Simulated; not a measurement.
# NbB2/SiC/Mg: conductance against the thickness of the layer

How fast does the current through NbB2/SiC/Mg fall with each added layer? The lower electrode is NbB2 AlB2(0001), the upper one Mg hcp(0001); the barrier is SiC wurtzite(0001) (whole bilayers). In the first transport cell, after relaxation, the nearest pair of electrode and barrier is Nb–C at 2.17 Å, along the normal, at the lower face and Mg–Si at 2.92 Å, at a slant, at the upper one. All share a net of side 3.09 Å, which strains the lower electrode by -0.6 %, the upper one by -3.1 % and the barrier by +0.0 %, against typed lattice constants near PBE's. The first steps treat the bulk electrodes alone.

Main program and level: unnamed code; PBE DFT, plane waves, PAW files, in the first sound run; inputs show where later runs differ.

**1. Starting point**

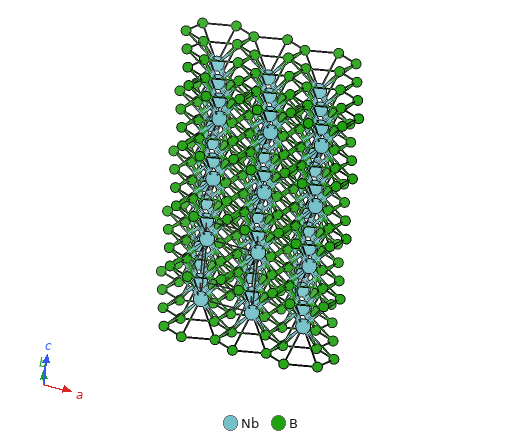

The cell as given, slightly off an axis (niobium teal, boron green). 2×3×3 cells are drawn. Some periodic images of atoms are drawn too.

As a file:

```cif
data_structure
_symmetry_space_group_name_H-M 'P6/mmm'
_symmetry_Int_Tables_number 191
_cell_length_a 3.0900
_cell_length_b 3.0900
_cell_length_c 3.3349
_cell_angle_alpha 90.000
_cell_angle_beta 90.000
_cell_angle_gamma 120.000
_cell_volume 27.58
loop_
_atom_site_label
_atom_site_type_symbol
_atom_site_symmetry_multiplicity
_atom_site_Wyckoff_symbol
_atom_site_fract_x
_atom_site_fract_y
_atom_site_fract_z
_atom_site_occupancy
Nb1 Nb 1 a 0.00000 0.00000 0.00000 1
B1 B 2 d 0.33333 0.66667 0.50000 1
```

**2. Layer spacing of the electrode, 3 atoms, electrode NbB2 AlB2(0001)**

The electrode is held to the junction's net and relaxed along the normal; its spacing is used for the ideal lead layers.

input.yaml

```yaml
crystal:
  lattice:
    - [3.09, 0.0, 0.0]
    - [-1.545, 2.6760184977, 0.0]
    - [0.0, 0.0, 3.3349453376]
  atoms:
    - { symbol: Nb, position: [0.0, 0.0, 0.0] }
    - { symbol: B, position: [0.3333333333, 0.6666666667, 0.5] }
    - { symbol: B, position: [0.6666666667, 0.3333333333, 0.5] }
kpoints:
  mp_grid: { grid: [12, 12, 9] }
scf:
  occupations: { method: fermi_dirac, width: 0.1 }
  max_iter: 150
hamiltonian:
  xc: pbe
relax:
  f_tol: 0.01
  max_steps: 40
  cell: { fix: [a, b, angles] }
```

Started as:

```bash
$ dft run input.yaml --threads 4 --pin off --max-ram 10240MiB --backend cpu --events-out ev --progress --plain --runs-dir out
```

Numbers of over 12 decimals in the logs are rounded to 6 here.

The program printed:

```text
Engine: dft, aarch64-unknown-linux-gnu
Pseudopotentials: kind: paw
Pseudopotential: Nb, paw, valence charge 13, recommended cutoff 420 eV (normal), Nb.paw
Pseudopotential: B, paw, valence charge 3, recommended cutoff 420 eV (normal), B.paw
Functional definition: PBE
  parameter kappa = 0.804
  parameter beta = 0.066725
  exchange = pbe_x(kappa = kappa, mu = beta*pi^2/3)
  correlation = pbe_c(beta = beta)
Crystal: 3 atoms, lattice volume = 27.576 Å³
Basis set: ecut = 420 eV, 551 PW (Γ), exchange–correlation on 48×48×48 points (8 copies of the dense FFT grid, shifted against one another)
Bands: 14, of which v1, the nominal top of the filled ones, is band 10 counted from 1 (9 counted from 0)
Symmetry: 24 space group operations
Space group: P6/mmm (ITA 191), of the structure as read, at distance tolerance 3.0e-5 Å
k-points: 95 of 1296
Non-local potential: Nb, projectors of the file, l = 0: 3, l = 1: 2, l = 2: 2, l = 3: 1
Non-local potential: B, projectors of the file, l = 0: 2, l = 1: 2, l = 2: 1
PAW form: soft (Blöchl's): semilocal exchange-correlation on the pseudo side does not see the compensation charge
PAW one-centre angular grid: Nb, 590 points (default); XC on 64 Gauss nodes
PAW one-centre angular grid: B, 110 points (default); XC on 64 Gauss nodes
Initial density: superposition of atomic densities (neutral atoms: chi_scale 0, normalization atom), corrected by the library's trained network
Initial wavefunctions: pseudopotential atomic-orbital guess
Functional: x = pbe(κ = 0.804, μ = 0.219515), c = pbe(β = 0.066725)
SCF iter   1: F=—  HF=-4866.321147 eV  |F-HF|=—  |Δ(HF+E_count)|=         —  Δρ=1.36e-3  dr2=2.69e-4  ethr=1.77e-3  ⟨swp⟩=5.1  Hψ=7091  notcnv=0
preconditioner: auto → none  [metal: Δε(μ)=0.010 eV  Ē_g=9.358 eV  σ=0.100 eV  W_gap=0.02  n_scr=8 (ndim 8)  ℏωp=23.5 eV  f_vac=0.000  D(μ)=1.04/eV (n_scr^D=8)  sad-step TF]
SCF iter   2: F=—  HF=-4866.320918 eV  |F-HF|=—  |Δ(HF+E_count)|=   2.28e-4  Δρ=7.67e-4  dr2=1.12e-4  ethr=1.41e-6  ⟨swp⟩=2.0  Hψ=2440  notcnv=0
SCF iter   3: F=—  HF=-4866.320926 eV  |F-HF|=—  |Δ(HF+E_count)|=   8.22e-6  Δρ=2.50e-4  dr2=1.10e-5  ethr=5.90e-7  ⟨swp⟩=2.0  Hψ=2147  notcnv=0
SCF iter   4: F=—  HF=-4866.320922 eV  |F-HF|=—  |Δ(HF+E_count)|=   4.25e-6  Δρ=7.55e-5  dr2=7.38e-7  ethr=5.78e-8  ⟨swp⟩=2.0  Hψ=2111  notcnv=0
iter 5 did not close the SCF: its close was put off for the readings that it lacked (scf_convergence_deferred on its scf_iter line)
SCF iter   5: F=-4866.320922 eV  HF=-4866.320922 eV  |F-HF|=2.70e-8  |Δ(HF+E_count)|=   2.68e-7  Δρ=1.35e-5  dr2=3.59e-8  ethr=3.88e-9  ⟨swp⟩=2.0  Hψ=2238  notcnv=0
SCF iter   6: F=-4866.320922 eV  HF=-4866.320922 eV  |F-HF|=8.19e-10  |Δ(HF+E_count)|=   1.55e-8  Δρ=3.11e-6  dr2=1.24e-9  ethr=1.89e-10  ⟨swp⟩=1.9  Hψ=4445  notcnv=0
SCF 1 converged in 6 iterations: F = -4866.320922 eV  dr2 = 1.24e-9
  greatest PAW one-centre occupation: 0.998 electrons in one spin orbital (limit 2), on the Nb atom at site 0 (counted from 0), in its partial waves of l = 0
relax step   1: F+E_penalty+E_count = -4866.32092193 eV  Δ(F+E_penalty+E_count) = +0.000e0 eV  max|allowed force component| = 1.727e-16 eV/Å  Δτ_max = 0.0000 Å  P = +3.120 GPa  Ω = 27.576 Å³  fix = [a, b, alpha, beta, gamma]  reactions: a +3.809, b +3.809 GPa  (6 SCF iters, dr2 threshold 1.00e-7 eV, accepted)
Crystal: 3 atoms, lattice volume = 27.715 Å³
Basis set: ecut = 420 eV, 563 PW (Γ), exchange–correlation on 48×48×48 points (8 copies of the dense FFT grid, shifted against one another)
Initial density: handed on by an earlier stage of this run
Initial wavefunctions: those handed on with the density
iter 1 solved again at ethr=1.85e-6 eV; its pass at ethr=3.10e-3 eV (dr2=3.51e-4 eV) is discarded
SCF iter   1: F=—  HF=-4866.321385 eV  |F-HF|=—  |Δ(HF+E_count)|=         —  Δρ=8.34e-4  dr2=3.73e-4  ethr=1.85e-6  ⟨swp⟩=2.0  Hψ=8270  notcnv=0
preconditioner: auto → none  [metal: Δε(μ)=0.008 eV  Ē_g=9.310 eV  σ=0.100 eV  W_gap=0.02  n_scr=8 (ndim 8)  ℏωp=23.4 eV  f_vac=0.000  D(μ)=1.04/eV (n_scr^D=8)]
SCF iter   2: F=—  HF=-4866.321299 eV  |F-HF|=—  |Δ(HF+E_count)|=   8.55e-5  Δρ=3.29e-4  dr2=4.31e-5  ethr=1.85e-6  ⟨swp⟩=2.2  Hψ=1672  notcnv=0
SCF iter   3: F=—  HF=-4866.321288 eV  |F-HF|=—  |Δ(HF+E_count)|=   1.15e-5  Δρ=7.48e-5  dr2=1.31e-6  ethr=2.27e-7  ⟨swp⟩=2.1  Hψ=1584  notcnv=0
iter 4 did not close the SCF: its close was put off for the readings that it lacked (scf_convergence_deferred on its scf_iter line)
SCF iter   4: F=-4866.321288 eV  HF=-4866.321288 eV  |F-HF|=2.49e-9  |Δ(HF+E_count)|=   1.83e-7  Δρ=1.29e-5  dr2=2.04e-8  ethr=6.91e-9  ⟨swp⟩=2.3  Hψ=1841  notcnv=0
iter 5 did not close the SCF: its close was put off for the readings that it lacked (scf_convergence_deferred on its scf_iter line)
SCF iter   5: F=-4866.321288 eV  HF=-4866.321288 eV  |F-HF|=1.31e-10  |Δ(HF+E_count)|=   4.84e-9  Δρ=1.94e-6  dr2=5.62e-10  ethr=1.07e-10  ⟨swp⟩=2.3  Hψ=2236  notcnv=0
SCF iter   6: F=-4866.321288 eV  HF=-4866.321288 eV  |F-HF|=2.73e-12  |Δ(HF+E_count)|=  1.00e-10  Δρ=2.28e-7  dr2=9.33e-12  ethr=2.96e-12  ⟨swp⟩=1.0  Hψ=3614  notcnv=0
SCF 2 converged in 6 iterations: F = -4866.321288 eV  dr2 = 9.33e-12
relax step   2: F+E_penalty+E_count = -4866.32128767 eV  Δ(F+E_penalty+E_count) = -3.657e-4 eV  max|allowed force component| = 1.110e-16 eV/Å  Δτ_max = 0.0000 Å  P = +1.735 GPa  Ω = 27.715 Å³  energy of the carried Pulay correction = -1.738e-4 eV  fix = [a, b, alpha, beta, gamma]  reactions: a +2.842, b +2.842 GPa  (6 SCF iters, dr2 threshold 3.00e-7 eV, accepted)
Crystal: 3 atoms, lattice volume = 27.685 Å³
iter 1 solved again at ethr=8.81e-8 eV; its pass at ethr=3.10e-3 eV (dr2=1.67e-5 eV) is discarded
SCF iter   1: F=—  HF=-4866.321376 eV  |F-HF|=—  |Δ(HF+E_count)|=         —  Δρ=1.81e-4  dr2=1.74e-5  ethr=8.81e-8  ⟨swp⟩=2.0  Hψ=8099  notcnv=0
preconditioner: auto → none  [metal: Δε(μ)=0.016 eV  Ē_g=9.333 eV  σ=0.100 eV  W_gap=0.04  n_scr=8 (ndim 8)  ℏωp=23.4 eV  f_vac=0.000  D(μ)=1.04/eV (n_scr^D=8)]
SCF iter   2: F=—  HF=-4866.321371 eV  |F-HF|=—  |Δ(HF+E_count)|=   4.31e-6  Δρ=7.12e-5  dr2=2.01e-6  ethr=8.81e-8  ⟨swp⟩=2.1  Hψ=1654  notcnv=0
iter 3 did not close the SCF: its close was put off for the readings that it lacked (scf_convergence_deferred on its scf_iter line)
SCF iter   3: F=-4866.321371 eV  HF=-4866.321371 eV  |F-HF|=3.10e-8  |Δ(HF+E_count)|=   4.84e-7  Δρ=1.62e-5  dr2=6.14e-8  ethr=1.06e-8  ⟨swp⟩=2.1  Hψ=1584  notcnv=0
iter 4 did not close the SCF: its close was put off for the readings that it lacked (scf_convergence_deferred on its scf_iter line)
SCF iter   4: F=-4866.321371 eV  HF=-4866.321371 eV  |F-HF|=1.03e-10  |Δ(HF+E_count)|=   8.70e-9  Δρ=2.75e-6  dr2=9.37e-10  ethr=3.23e-10  ⟨swp⟩=2.3  Hψ=1851  notcnv=0
iter 5 did not close the SCF: its close was put off for the readings that it lacked (scf_convergence_deferred on its scf_iter line)
SCF iter   5: F=-4866.321371 eV  HF=-4866.321371 eV  |F-HF|=4.55e-12  |Δ(HF+E_count)|=  2.13e-10  Δρ=4.13e-7  dr2=2.56e-11  ethr=4.93e-12  ⟨swp⟩=2.3  Hψ=2229  notcnv=0
SCF iter   6: F=-4866.321371 eV  HF=-4866.321371 eV  |F-HF|=9.09e-13  |Δ(HF+E_count)|=  5.46e-12  Δρ=5.08e-8  dr2=4.85e-13  ethr=1.00e-12  ⟨swp⟩=1.0  Hψ=3040  notcnv=0
SCF 3 converged in 6 iterations: F = -4866.321371 eV  dr2 = 4.85e-13
relax step   3: F+E_penalty+E_count = -4866.32137085 eV  Δ(F+E_penalty+E_count) = -8.319e-5 eV  max|allowed force component| = 1.234e-16 eV/Å  Δτ_max = 0.0000 Å  P = +2.031 GPa  Ω = 27.685 Å³  energy of the carried Pulay correction = -1.363e-4 eV  fix = [a, b, alpha, beta, gamma]  reactions: a +3.049, b +3.049 GPa  (6 SCF iters, dr2 threshold 3.00e-7 eV, accepted)
Initial wavefunctions: pseudopotential atomic-orbital guess (no wavefunctions were taken with the density)
iter 1 solved again at ethr=2.48e-8 eV; its pass at ethr=3.10e-3 eV (dr2=4.70e-6 eV) is discarded
SCF iter   1: F=—  HF=-4866.321534 eV  |F-HF|=—  |Δ(HF+E_count)|=         —  Δρ=2.57e-5  dr2=9.18e-9  ethr=2.48e-8  ⟨swp⟩=3.0  Hψ=10607  notcnv=0
preconditioner: auto → none  [metal: Δε(μ)=0.015 eV  Ē_g=9.332 eV  σ=0.100 eV  W_gap=0.04  n_scr=8 (ndim 8)  ℏωp=23.4 eV  f_vac=0.000  D(μ)=1.04/eV (n_scr^D=8)]
SCF iter   2: F=—  HF=-4866.321533 eV  |F-HF|=—  |Δ(HF+E_count)|=   6.19e-7  Δρ=1.29e-5  dr2=2.27e-9  ethr=4.83e-11  ⟨swp⟩=2.2  Hψ=2151  notcnv=0
SCF iter   3: F=—  HF=-4866.321533 eV  |F-HF|=—  |Δ(HF+E_count)|=   6.00e-8  Δρ=4.40e-7  dr2=4.19e-11  ethr=1.19e-11  ⟨swp⟩=2.0  Hψ=1854  notcnv=0
iter 4 did not close the SCF: its close was put off for the readings that it lacked (scf_convergence_deferred on its scf_iter line)
SCF iter   4: F=-4866.321533 eV  HF=-4866.321533 eV  |F-HF|=9.09e-13  |Δ(HF+E_count)|=  5.46e-12  Δρ=9.33e-8  dr2=1.41e-12  ethr=1.00e-12  ⟨swp⟩=1.2  Hψ=1413  notcnv=0
iter 5 did not close the SCF: its close was put off for the readings that it lacked (scf_convergence_deferred on its scf_iter line)
SCF iter   5: F=-4866.321533 eV  HF=-4866.321533 eV  |F-HF|=1.82e-12  |Δ(HF+E_count)|=  2.73e-12  Δρ=1.20e-8  dr2=2.39e-14  ethr=1.00e-12  ⟨swp⟩=1.0  Hψ=1330  notcnv=0
iter 6 did not close the SCF: its close was put off for the readings that it lacked (scf_convergence_deferred on its scf_iter line)
SCF iter   6: F=-4866.321533 eV  HF=-4866.321533 eV  |F-HF|=0.00e0  |Δ(HF+E_count)|=  9.09e-13  Δρ=3.72e-9  dr2=1.41e-15  ethr=1.00e-12  ⟨swp⟩=1.0  Hψ=1330  notcnv=0
iter 7 did not close the SCF: its close was put off for the readings that it lacked (scf_convergence_deferred on its scf_iter line)
SCF iter   7: F=-4866.321533 eV  HF=-4866.321533 eV  |F-HF|=1.82e-12  |Δ(HF+E_count)|=  1.82e-12  Δρ=6.71e-10  dr2=8.41e-17  ethr=1.00e-12  ⟨swp⟩=1.0  Hψ=1330  notcnv=0
SCF iter   8: F=-4866.321533 eV  HF=-4866.321533 eV  |F-HF|=0.00e0  |Δ(HF+E_count)|=  3.64e-12  Δρ=1.27e-10  dr2=3.97e-18  ethr=1.00e-12  ⟨swp⟩=1.5  Hψ=3135  notcnv=0
SCF 4 converged in 8 iterations: F = -4866.321533 eV  dr2 = 3.97e-18
relax step   4: F+E_penalty+E_count = -4866.32153307 eV  Δ(F+E_penalty+E_count) = -1.622e-4 eV  max|allowed force component| = 2.344e-16 eV/Å  Δτ_max = 0.0000 Å  P = +2.037 GPa  Ω = 27.685 Å³  fix = [a, b, alpha, beta, gamma]  reactions: a +3.053, b +3.053 GPa  stress off target by 5.41e-3 GPa on what of the cell is left free  SCF on the basis re-selected at this cell (its energy is not comparable with the rows above)  (8 SCF iters)
basis re-selected at this cell: Δ(F+E_penalty+E_count) = -1.622e-4 eV, ΔP = +0.007 GPa vs the last step (what re-selecting the basis moved, of the pressure what is left beyond the Pulay correction that the steps carried, after the strain that the cell walked since its last selection, with what the two solves' SCF thresholds leave and, on support functions, any second-order correction that the steps lacked; it is no m [...]
SCF converged after 8 iterations
Free energy (F): -4866.321533 eV
Harris-Foulkes:  -4866.321533 eV  (|F-HF|=0.00e0)
Internal energy: -4866.288242 eV  (E = F + TS)
E sigma→0 (E₀):  -4866.304887 eV
Entropy (-TS):   -0.033291 eV (-11.097 meV/atom)
Fermi energy:    18.439422 eV
--- Per-component energies (eV) ---
  E_band       = -19.410870
  E_kinetic    = 497.679656
  E_local      = -708.116511  (includes V_loc(G=0)·N_el)
  E_nonlocal   = 140.590001
  E_hartree    = 228.016005
  E_xc         = -242.702245
  E_vxc        = -293.193239  (∫ρ·V_xc dr)
  E_paw        = -3230.332242  (= ΣΔE_a)
  E_vpaw       = -112.402791  (= ΣTr[D̂ρ^β])
  E_aug_tail   = 0.000004  (compensation charges beyond the density's cutoff)
  E_ewald      = -1551.422909
  E_smearing   = -0.033291  (= −TS)
  E_closure    = 0.000000  (closes the sum)
  Σ components = -4866.321533   (vs F -4866.321533, Δ=0.00e0)
--- Forces (eV/Å), atoms counted from 1 ---
  atom   1  Nb    -0.00000000    -0.00000000     0.00000000
  atom   2  B     -0.00000000    -0.00000000     0.00000000
  atom   3  B     -0.00000000     0.00000000     0.00000000
  max |Σ_I F_I| component: 7.40e-17 eV/Å
--- Stress (GPa, compression-positive) ---
        3.053217      -0.000000       0.000000
       -0.000000       3.053217       0.000000
        0.000000       0.000000       0.005412
  P = ⅓ Tr σ = 2.0373 GPa (20.373 kbar)
--- Relaxed structure (3 steps of the walk, 3 accepted, 1 SCFs on fresh bases) ---
  F+E_penalty+E_count = -4866.32153307 eV   max|allowed force component| = 2.344e-16 eV/Å   (the final SCF, on the basis selected at the relaxed cell)
  cell:  # Å, volume = 27.6850 Å³
    - [3.090000, 0, 0.0]
    - [-1.545000, 2.676018, 0.0]
    - [0.0, 0.0, 3.348083]
  atoms:
    - { symbol: Nb, position: [0, 0, 0.0] }
    - { symbol: B, position: [0.333333, 0.666667, 0.5] }
    - { symbol: B, position: [0.666667, 0.333333, 0.5] }
```

Wall time 2.1 s (4 threads of Arm Neoverse V2, shared host); peak memory 0.35 GiB; 7.1 s of CPU time.

Step by step:

| step | energy less that of the first step (eV) | largest force component (eV/Å) | pressure (GPa) | volume (Å³) |
| --- | --- | --- | --- | --- |
| 1 | 0.0000 | 0.0000 | 3.12 | 27.58 |
| 2 | -0.0004 | 0.0000 | 1.73 | 27.71 |
| 3 | -0.0004 | 0.0000 | 2.03 | 27.68 |
| 4* | -0.0006 | 0.0000 | 2.04 | 27.68 |

Relaxation steps marked * repeat the geometry before them on a plane-wave basis chosen anew for their cell, so energy and pressure can jump there.

Forces are held to the 24 operations that the run works with; a distortion that breaks them can't arise in this run.

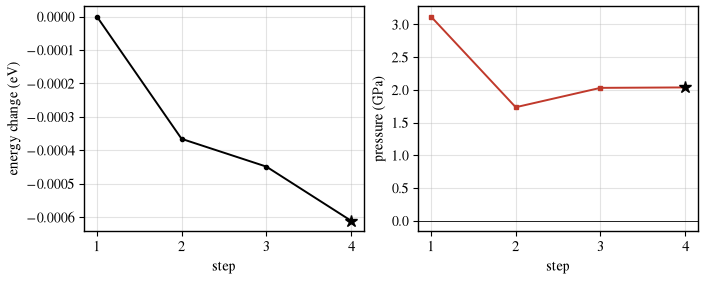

Energy and pressure along the relaxation. Stars mark steps on a basis chosen anew.

| conventional cell, symmetrised | before | after | change |
| --- | --- | --- | --- |
| a (Å) | 3.090 | 3.090 | +0.0 % |
| b (Å) | 3.090 | 3.090 | +0.0 % |
| c (Å) | 3.335 | 3.348 | +0.4 % |
| volume (Å³/atom) | 9.19 | 9.23 | +0.4 % |

The relaxed structure:

```cif
data_structure
_symmetry_space_group_name_H-M 'P 1'
_symmetry_Int_Tables_number 1
_cell_length_a 3.0900
_cell_length_b 3.0900
_cell_length_c 3.3481
_cell_angle_alpha 90.000
_cell_angle_beta 90.000
_cell_angle_gamma 120.000
_cell_volume 27.68
loop_
_atom_site_label
_atom_site_type_symbol
_atom_site_fract_x
_atom_site_fract_y
_atom_site_fract_z
_atom_site_occupancy
Nb1 Nb 0.00000 0.00000 0.00000 1
B2 B 0.33333 0.66667 0.50000 1
B3 B 0.66667 0.33333 0.50000 1
```

Numbers from this step:

- free energy: -4866.3215 eV
- Fermi energy: 18.44 eV
- pressure: 2.037 GPa

(Continued in part 2 of 6.)

[Logs are printed without paths, hosts, clocks, repeated set-up lines and the standing remarks that a program may print on its own settings, such as how far it seeks lower states.]

[Hosts, paths, dates, database ids (printed as entryN), source tags and the programs' standing remarks are cut or masked in the printed files.]
